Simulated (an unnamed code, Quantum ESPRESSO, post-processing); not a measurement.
# F-SiSi-F chair, 1 layer in a field-effect set-up, part 4 of 6

How rigid are the bands of F-SiSi-F chair, 1 layer under field-effect doping?

Quantum ESPRESSO 7.5; plane-wave DFT, PBE, GBRV ultrasoft pseudopotentials; geometry by the unnamed code with PAW datasets.

So far. Step 3 (Self-consistent run: neutral sheet, no gate): The run needed 13 iterations to bring the estimated error under 1e-07 Ry. Step 6 (Band structure: neutral sheet, no gate): Along this path the valence top lies at Γ and the conduction bottom at Γ.

### Step 7. Self-consistent run: charge 0.0232 e against a gate

gate = .true. adds a charged plate at zgate that balances tot_charge; a barrier (block_1 to block_2, block_height) keeps the electrons off it, and dipfield leaves the far side free of field. Negative tot_charge adds electrons. The total energies that the log prints beside a gate are not used here.

Contents of g1.in:

```
&control
  prefix = 'g1'
  outdir = './out'
  pseudo_dir = './pseudo'
  calculation = 'scf'
  tprnfor = .true.
  tefield = .true.
  dipfield = .true.
  gate = .true.
/
&system
  ibrav = 0
  nat = 4
  ntyp = 2
  ecutwfc = 40
  ecutrho = 200
  occupations = 'smearing'
  smearing = 'fd'
  degauss = 0.004
  edir = 3
  emaxpos = 0.210222
  eopreg = 0.01
  eamp = 0.0
  zgate = 0.222222
  block = .true.
  block_1 = 0.145594
  block_2 = 0.298851
  block_height = 2.0
  tot_charge = 0.0232
  nbnd = 17
/
&electrons
  conv_thr = 1e-07
  mixing_beta = 0.4
  electron_maxstep = 120
  mixing_mode = 'local-TF'
  startingpot = 'file'
/
ATOMIC_SPECIES
  F   18.9984  f_pbe_v1.4.uspp.F.UPF
  Si  28.0850  si_pbe_v1.uspp.F.UPF
CELL_PARAMETERS angstrom
  3.96635356955569 0.00000000000000 0.00000000000000
  -1.98317678477785 3.43496295162632 -0.00000000000000
  0.00000000000000 -0.00000000000000 26.10000000000000
ATOMIC_POSITIONS crystal
  F   0.666666666667 0.333333333333 0.424219037566
  Si  0.666666666667 0.333333333333 0.486577139182
  Si  0.333333333333 0.666666666667 0.513422877535
  F   0.333333333333 0.666666666667 0.575780945716
K_POINTS automatic
  12 12 1 0 0 0
```

On the command line:

```sh
cp -r out/g0.save out/g1.save
OMP_NUM_THREADS=1 mpirun -n 4 pw.x -nk 4 -in g1.in > g1.out
```

Log:

```text
[banner, memory and clock lines left out]
Program PWSCF v.7.5 starts
[citation notice left out]

[...]
Message from routine setup:
[...]
bravais-lattice index     =            0
     lattice parameter (alat)  =       7.4953  a.u.
     unit-cell volume          =    2399.6649 (a.u.)^3
     number of atoms/cell      =            4
     number of atomic types    =            2
     number of electrons       =        21.98
     number of Kohn-Sham states=           17
     kinetic-energy cutoff     =      40.0000  Ry
     charge density cutoff     =     200.0000  Ry
     scf convergence threshold =      1.0E-07
     mixing beta               =       0.4000
     number of iterations used =            8  local-TF  mixing
     Exchange-correlation= SLA  PW   PBE  PBE
                           (   1   4   3   4   0   0   0)

[...]
PseudoPot. # 1 for F  read from file:
     ./pseudo/f_pbe_v1.4.uspp.F.UPF
     Pseudo is Ultrasoft, Zval =  7.0
     Generated by new atomic code, or converted to UPF format
     Using radial grid of  799 points,  4 beta functions with:
                l(1) =   0
                l(2) =   0
                l(3) =   1
                l(4) =   1
     Q(r) pseudized with  8 coefficients,  rinner =    0.950   0.950   0.950

     PseudoPot. # 2 for Si read from file:
     ./pseudo/si_pbe_v1.uspp.F.UPF
     Pseudo is Ultrasoft + core correction, Zval =  4.0
     Generated by new atomic code, or converted to UPF format
     Using radial grid of  899 points,  6 beta functions with:
                l(1) =   0
                l(2) =   0
                l(3) =   1
                l(4) =   1
                l(5) =   2
                l(6) =   2
     Q(r) pseudized with  8 coefficients,  rinner =    0.900   0.900   0.900
                                                       0.900   0.900

     atomic species   valence    mass     pseudopotential
     F                 7.00    18.99840     F ( 1.00)
     Si                4.00    28.08500     Si( 1.00)

      6 Sym. Ops. (no inversion) found

                                    s                        frac. trans.

      isym =  1     identity

 cryst.   s( 1) = (     1          0          0      )
                  (     0          1          0      )
                  (     0          0          1      )

 cart.    s( 1) = (  1.0000000  0.0000000  0.0000000 )
                  (  0.0000000  1.0000000  0.0000000 )
                  (  0.0000000  0.0000000  1.0000000 )

      isym =  2     120 deg rotation - cryst. axis [0,0,1]

 cryst.   s( 2) = (     0          1          0      )
                  (    -1         -1          0      )
                  (     0          0          1      )

 cart.    s( 2) = ( -0.5000000 -0.8660254  0.0000000 )
                  (  0.8660254 -0.5000000  0.0000000 )
                  (  0.0000000  0.0000000  1.0000000 )

      isym =  3     120 deg rotation - cryst. axis [0,0,-1]

 cryst.   s( 3) = (    -1         -1          0      )
                  (     1          0          0      )
                  (     0          0          1      )

 cart.    s( 3) = ( -0.5000000  0.8660254  0.0000000 )
                  ( -0.8660254 -0.5000000  0.0000000 )
                  (  0.0000000  0.0000000  1.0000000 )

      isym =  4     inv. 180 deg rotation - cart. axis [1,0,0]

 cryst.   s( 4) = (    -1          0          0      )
                  (     1          1          0      )
                  (     0          0          1      )

 cart.    s( 4) = ( -1.0000000 -0.0000000  0.0000000 )
                  (  0.0000000  1.0000000  0.0000000 )
                  (  0.0000000  0.0000000  1.0000000 )

      isym =  5     inv. 180 deg rotation - cryst. axis [0,1,0]

 cryst.   s( 5) = (     1          1          0      )
                  (     0         -1          0      )
                  (     0          0          1      )

 cart.    s( 5) = (  0.5000000  0.8660254  0.0000000 )
                  (  0.8660254 -0.5000000  0.0000000 )
                  (  0.0000000  0.0000000  1.0000000 )

      isym =  6     inv. 180 deg rotation - cryst. axis [1,1,0]

 cryst.   s( 6) = (     0         -1          0      )
                  (    -1          0          0      )
                  (     0          0          1      )

 cart.    s( 6) = (  0.5000000 -0.8660254  0.0000000 )
                  ( -0.8660254 -0.5000000  0.0000000 )
                  (  0.0000000  0.0000000  1.0000000 )

[...]
number of k points=    19  Fermi-Dirac smearing, width (Ry)=  0.0040
[...]
Dense  grid:   114499 G-vectors     FFT dimensions: (  36,  36, 225)

     Smooth grid:    81739 G-vectors     FFT dimensions: (  32,  32, 200)

     Adding charged plate to compensate the charge of the system - add_gatefield
     see PRB 89, 245406 (2014), works only for 2D systems perpendicular to z
                                i.e. 3rd lattice vector is (0,0,c)

        prefactor of the potential in [Ha a.u.]:     0.002996
               position of the gate within cell:     0.22222
         ion-gate + gate-gate contribution to the total energy:     1.281375
                         gate-gate contribution:     0.000571

        Adding potential to prevent charge spilling into region of the gate
        Potential is linearly increased and decreased within the first/last eopreg of block_size
[...]
[...]
------------------
[...]
negative rho (up, down):  1.276E-03 0.000E+00

[...]
Dipole                0.2421 Ry au,          0.6154 Debye
[...]
total energy              =    -115.50995821 Ry
     estimated scf accuracy    <       0.00000194 Ry

     iteration #  8     ecut=    40.00 Ry     beta= 0.40
[...]
[...]
------------------
[...]
negative rho (up, down):  1.241E-03 0.000E+00

[...]
Dipole                0.2432 Ry au,          0.6181 Debye
[...]
total energy              =    -115.50995830 Ry
     estimated scf accuracy    <       0.00000068 Ry

     iteration #  9     ecut=    40.00 Ry     beta= 0.40
[...]
[...]
------------------
[...]
negative rho (up, down):  1.245E-03 0.000E+00

[...]
Dipole                0.2441 Ry au,          0.6205 Debye
[...]
total energy              =    -115.50995838 Ry
     estimated scf accuracy    <       0.00000028 Ry

     iteration # 10     ecut=    40.00 Ry     beta= 0.40
[...]
[...]
------------------
[...]
negative rho (up, down):  1.258E-03 0.000E+00

[...]
Dipole                0.2446 Ry au,          0.6218 Debye
[...]
total energy              =    -115.50995837 Ry
     estimated scf accuracy    <       0.00000010 Ry

     iteration # 11     ecut=    40.00 Ry     beta= 0.40
[...]
[...]
------------------
[...]
negative rho (up, down):  1.314E-03 0.000E+00

[...]
Dipole                0.2460 Ry au,          0.6251 Debye
[...]
End of self-consistent calculation

          k = 0.0000 0.0000 0.0000 ( 10257 PWs)   bands (ev):

   -29.1502 -28.9931 -14.9187 -11.8278 -10.3707  -9.8302  -9.8302  -9.6083
    -9.6083  -4.7353  -4.7353  -4.0211  -1.0521  -1.0212  -1.0212   0.9717
     1.5220

     occupation numbers
     1.0000   1.0000   1.0000   1.0000   1.0000   1.0000   1.0000   1.0000
     1.0000   0.4865   0.4865   0.0000   0.0000   0.0000   0.0000   0.0000
     0.0000

          k = 0.0000 0.0962 0.0000 ( 10297 PWs)   bands (ev):

   -29.1489 -28.9920 -14.8576 -11.8340 -10.3887  -9.8696  -9.8432  -9.6124
    -9.6040  -5.3130  -4.8548  -3.7327  -1.1803  -0.7447  -0.6012   1.0732
     1.6149

     occupation numbers
     1.0000   1.0000   1.0000   1.0000   1.0000   1.0000   1.0000   1.0000
     1.0000   1.0000   0.8948   0.0000   0.0000   0.0000   0.0000   0.0000
     0.0000

[...]
the Fermi energy is    -4.7383 ev

!    total energy              =    -115.50995825 Ry
     estimated scf accuracy    <       0.00000004 Ry
     smearing contrib. (-TS)   =      -0.00019440 Ry
     internal energy E=F+TS    =    -115.50976385 Ry

     The total energy is F=E-TS. E is the sum of the following terms:
     one-electron contribution =    -702.10443260 Ry
     hartree contribution      =     355.36244970 Ry
     xc contribution           =     -27.31191033 Ry
     ewald contribution        =     257.26243795 Ry
     electric field correction =       0.00031678 Ry
     gate field correction     =       1.28137465 Ry

     convergence has been achieved in  11 iterations

     negative rho (up, down):  1.314E-03 0.000E+00

     Forces acting on atoms (cartesian axes, Ry/au):

     atom    1 type  1   force =     0.00000000    0.00000000    0.00166703
     atom    2 type  2   force =     0.00000000    0.00000000   -0.00331885
     atom    3 type  2   force =     0.00000000    0.00000000   -0.00347671
     atom    4 type  1   force =     0.00000000    0.00000000    0.00512853
     The non-local contrib.  to forces
     atom    1 type  1   force =     0.00000000    0.00000000    2.04541677
     atom    2 type  2   force =     0.00000000    0.00000000   -0.11880947
     atom    3 type  2   force =     0.00000000    0.00000000    0.12183984
     atom    4 type  1   force =     0.00000000    0.00000000   -1.99871094
     The ionic contribution  to forces
     atom    1 type  1   force =    -0.00000000    0.00000000  -23.39560765
     atom    2 type  2   force =    -0.00000000    0.00000000    1.38962828
     atom    3 type  2   force =     0.00000000   -0.00000000   -1.38963358
     atom    4 type  1   force =     0.00000000   -0.00000000   23.39561295
     The local contribution  to forces
     atom    1 type  1   force =    -0.00000000    0.00000000   21.39496522
     atom    2 type  2   force =    -0.00000000    0.00000000   -1.25455915
     atom    3 type  2   force =     0.00000000   -0.00000000    1.28696457
     atom    4 type  1   force =     0.00000000   -0.00000000  -21.36159632
     The core correction contribution to forces
     atom    1 type  1   force =     0.00000000    0.00000000    0.00000000
     atom    2 type  2   force =     0.00000000   -0.00000000    0.00207798
     atom    3 type  2   force =    -0.00000000    0.00000000   -0.00235172
     atom    4 type  1   force =     0.00000000    0.00000000    0.00000000
     The Hubbard contrib.    to forces
     atom    1 type  1   force =     0.00000000    0.00000000    0.00000000
     atom    2 type  2   force =     0.00000000    0.00000000    0.00000000
     atom    3 type  2   force =     0.00000000    0.00000000    0.00000000
     atom    4 type  1   force =     0.00000000    0.00000000    0.00000000
     The SCF correction term to forces
     atom    1 type  1   force =    -0.00000000    0.00000000   -0.00010783
     atom    2 type  2   force =     0.00000000    0.00000000   -0.00008832
     atom    3 type  2   force =    -0.00000000    0.00000000   -0.00001458
     atom    4 type  1   force =     0.00000000    0.00000000    0.00010765

     Gate contribution to forces:
     atom    1 type  1   force =     0.00000000   -0.00000000   -0.02499973
     atom    2 type  2   force =     0.00000000   -0.00000000   -0.01129626
     atom    3 type  2   force =     0.00000000   -0.00000000   -0.01000934
     atom    4 type  1   force =     0.00000000   -0.00000000   -0.01228507

     Total force =     0.007224     Total SCF correction =     0.000177

[...]
```

The job ended (4 MPI ranks of Arm Neoverse V1, shared host).

This step gave:

```
Fermi energy : -4.738 eV
```

The run needed 11 iterations to bring the estimated error under 1e-07 Ry.

### Step 8. Valence density

Contents of g1.rho.in:

```
&inputpp
  prefix = 'g1'
  outdir = './out'
  filplot = 'g1.rho.dat'
  plot_num = 0
/
```

On the command line:

```sh
OMP_NUM_THREADS=1 mpirun -n 4 pp.x -in g1.rho.in > g1.rho.out
```

Hardware: 4 MPI ranks.

This step gave:

- electrons by integration: 21.98 e

The density integrates to 21.977 electrons, as the 21.98 of the input ask.

### Step 9. Electrostatic potential

The potential should show the barrier, the kink at the plate, the step of the dipole correction and a flat far side.

Contents of g1.pot.in:

```
&inputpp
  prefix = 'g1'
  outdir = './out'
  filplot = 'g1.pot.dat'
  plot_num = 11
/
```

On the command line:

```sh
OMP_NUM_THREADS=1 mpirun -n 4 pp.x -in g1.pot.in > g1.pot.out
```

Log:

```text
[banner, memory and clock lines left out]
Program POST-PROC v.7.5 starts
[citation notice left out]

[...]
./out/g1.save/

[...]
negative rho (up, down):  1.314E-03 0.000E+00

     Adding external electric field

     Computed dipole along edir(3) :
        Dipole                0.2460 Ry au,          0.6251 Debye
        Dipole field          0.0013 Ry au,

        Potential amp.       -0.1258 Ry
        Total length         48.8286 bohr

     Calling punch_plot, plot_num =  11

     Adding external electric field

     Computed dipole along edir(3) :
        Dipole                0.2460 Ry au,          0.6251 Debye
        Dipole field          0.0013 Ry au,

        Potential amp.       -0.1258 Ry
        Total length         48.8286 bohr

     Writing data to file  g1.pot.dat
     Message from routine chdens:
     namelist plot not found or invalid, exiting
```

Hardware: 4 MPI ranks.

Electrostatic potential energy of an electron, with the sawtooth; zero at the Fermi level. The potential energy, planar mean by z:

| z (Å) | potential energy, planar mean (eV) |
| --- | --- |
| 0.0 | 6.50 |
| 2.5 | 6.50 |
| 5.0 | 33.7 |
| 7.5 | 34.9 |
| 10.0 | 6.80 |
| 12.5 | -7.29 |
| 15.0 | -0.0106 |
| 17.5 | 6.50 |
| 20.0 | 6.50 |
| 22.5 | 6.50 |
| 25.0 | 6.50 |

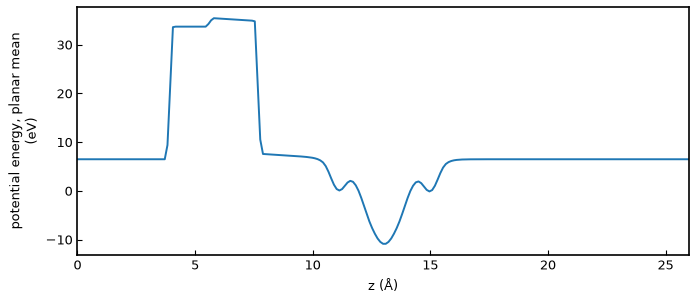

Potential energy, planar mean, plotted against z.

### Step 10. Induced charge

The planar mean oscillates, so the rows of the table below give means over windows of 2 Å about each position, cut where the curve ends. Its maxima inside the range that stand out by 2 % of the span (Å: e/Å³): 11.0: -3.5e-4, 11.7: 1.6e-4, 13.8: 1.8e-4. Its minima: 10.6: -8.3e-4, 11.3: -5.1e-4, 12.6: -0.00117, 15.1: -5.7e-5.

The planar mean by z; means over each step:

| z (Å) | planar mean (e/Å³) |
| --- | --- |
| 6 | -1.3e-8 |
| 8 | -3.8e-6 |
| 10 | -3.7e-4 |
| 12 | -4.8e-4 |
| 14 | 3.3e-6 |
| 16 | -3.5e-6 |
| 18 | 3.4e-8 |

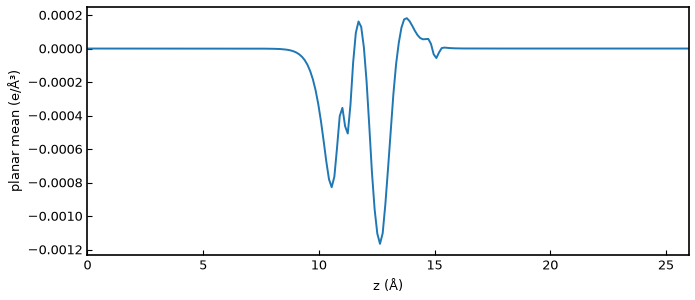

Planar mean against z.

Table of running integral, electrons below z by z:

| z (Å) | running integral, electrons below z (e/Å²) |
| --- | --- |
| 6 | 0 |
| 8 | -6.5e-7 |
| 10 | -1.5e-4 |
| 12 | -8.9e-4 |
| 14 | -0.00175 |
| 16 | -0.00170 |
| 18 | -0.00170 |
| 20 | -0.00170 |
| 22 | -0.00170 |
| 24 | -0.00170 |

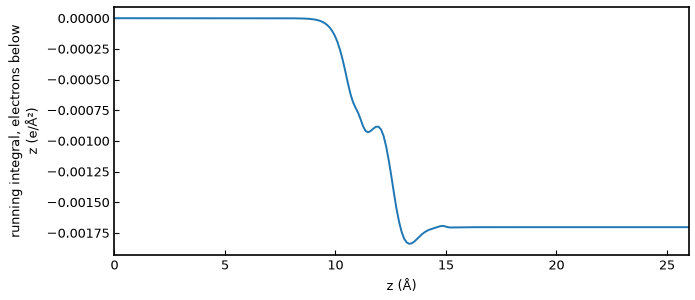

Running integral, electrons below z against z.

### Step 11. Ground state: charge 0.0697 e against a gate

g2.in is the input of step 7 with these lines changed:

```diff
@@ -1,3 +1,3 @@
 &control
-  prefix = 'g1'
+  prefix = 'g2'
   outdir = './out'
@@ -28,3 +28,3 @@
   block_height = 2.0
-  tot_charge = 0.0232
+  tot_charge = 0.0697
   nbnd = 17
```

On the command line:

```sh
cp -r out/g1.save out/g2.save
OMP_NUM_THREADS=1 mpirun -n 4 pw.x -nk 4 -in g2.in > g2.out
```

Log:

```text
[banner, memory and clock lines left out]
Program PWSCF v.7.5 starts
[...]
Message from routine setup:
[...]
number of electrons       =        21.93
     number of Kohn-Sham states=           17
     kinetic-energy cutoff     =      40.0000  Ry
     charge density cutoff     =     200.0000  Ry
[...]
number of k points=    19  Fermi-Dirac smearing, width (Ry)=  0.0040
[...]
Dense  grid:   114499 G-vectors     FFT dimensions: (  36,  36, 225)
[...]
The initial density is read from file :
[...]
negative rho (up, down):  1.311E-03 0.000E+00
[...]
Starting wfcs are   16 randomized atomic wfcs +    1 random wfcs
[...]
negative rho (up, down):  1.153E-03 0.000E+00
[...]
estimated scf accuracy    <       0.01037292 Ry
[...]
negative rho (up, down):  1.353E-03 0.000E+00
[...]
estimated scf accuracy    <       0.00592221 Ry
[...]
negative rho (up, down):  2.716E-03 0.000E+00
[...]
estimated scf accuracy    <       0.00185949 Ry
[...]
negative rho (up, down):  3.309E-03 0.000E+00
[...]
estimated scf accuracy    <       0.00041752 Ry
[...]
negative rho (up, down):  3.037E-03 0.000E+00
[...]
estimated scf accuracy    <       0.00006888 Ry
[...]
negative rho (up, down):  1.651E-03 0.000E+00
[...]
estimated scf accuracy    <       0.00003134 Ry
[...]
negative rho (up, down):  1.425E-03 0.000E+00
[...]
estimated scf accuracy    <       0.00001118 Ry
[...]
negative rho (up, down):  1.142E-03 0.000E+00
[...]
estimated scf accuracy    <       0.00000452 Ry
[...]
negative rho (up, down):  1.138E-03 0.000E+00
[...]
estimated scf accuracy    <       0.00000179 Ry
[...]
negative rho (up, down):  1.170E-03 0.000E+00
[...]
estimated scf accuracy    <       0.00000107 Ry
[...]
negative rho (up, down):  1.216E-03 0.000E+00
[...]
estimated scf accuracy    <       0.00000035 Ry
[...]
negative rho (up, down):  1.280E-03 0.000E+00
[...]
Total length         48.8286 bohr
[...]
estimated scf accuracy    <       0.00000017 Ry
[...]
negative rho (up, down):  1.323E-03 0.000E+00
[...]
Computed dipole along edir(3) :
[...]
Dipole                0.7405 Ry au,          1.8822 Debye
        Dipole field          0.0039 Ry au,
        Potential amp.       -0.3787 Ry
        Total length         48.8286 bohr
[...]
the Fermi energy is    -5.2563 ev
!    total energy              =    -113.29909719 Ry
     estimated scf accuracy    <       0.00000006 Ry
     smearing contrib. (-TS)   =      -0.00030232 Ry
     internal energy E=F+TS    =    -113.29879487 Ry
[...]
one-electron contribution =    -701.20723138 Ry
     hartree contribution      =     354.06082157 Ry
     xc contribution           =     -27.27422308 Ry
     ewald contribution        =     257.26243795 Ry
     electric field correction =       0.00287161 Ry
     gate field correction     =       3.85652846 Ry
     convergence has been achieved in  13 iterations
     negative rho (up, down):  1.323E-03 0.000E+00
[...]
Total force =     0.025204     Total SCF correction =     0.000498
[...]
```

Hardware: 4 MPI ranks.

Read from the output:

```
Fermi energy : -5.256 eV
```

(Continued in part 5 of 6.)

[Logs are printed without paths, hosts, clocks, repeated set-up lines and the standing remarks that a program may print on its own settings, such as how far it seeks lower states.]

[Hosts, paths, dates, database ids (printed as entryN), source tags and the programs' standing remarks are cut or masked in the printed files.]

[Maps of the electrostatic potential energy from the unnamed code leave out the sawtooth potential of an applied field or a dipole correction, so their vacuum need not be flat; planar profiles and work functions include it.]
